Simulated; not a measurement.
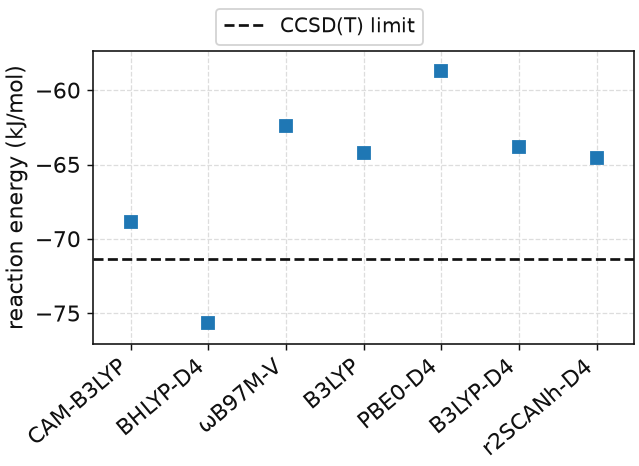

Electronic reaction energy of C₂H₅FZn (C[CH2][Zn][F]) + SiH₄O (O[SiH3]) → ZnSiH₃OF ([F][Zn][O][SiH3]) + C₂H₆ (CC) (SMILES in brackets) at several levels (functionals in def2-TZVPP unless a basis is named), isolated molecules at PBE0-D4 triple-zeta geometries, minima by their frequencies, no zero-point or thermal terms. The line is frozen-core CCSD(T) at the basis limit (MP2 extrapolated from triple and quadruple zeta, plus CCSD(T) less MP2 in a smaller set). Choice of cores on heavy atoms: Zn/Cu 3s3p. No dispersion term is added to CAM-B3LYP and B3LYP.

### Which level comes closest to the line (CCSD(T) limit), and which misses most?

Closest CAM-B3LYP (−68.9 kJ/mol), against −71.4 kJ/mol; farthest PBE0-D4 (−58.7 kJ/mol).

### Give the values.

```
        level  kJ/mol  less CCSD(T) limit
    CAM-B3LYP   −68.9                 2.5
     BHLYP-D4   −75.7                −4.3
      ωB97M-V   −62.4                 9.0
        B3LYP   −64.2                 7.2
      PBE0-D4   −58.7                12.6
     B3LYP-D4   −63.8                 7.5
   r2SCANh-D4   −64.6                 6.8
CCSD(T) limit   −71.4                 0.0
```

Note: no scalar relativity up to krypton; one conformer of each flexible molecule.
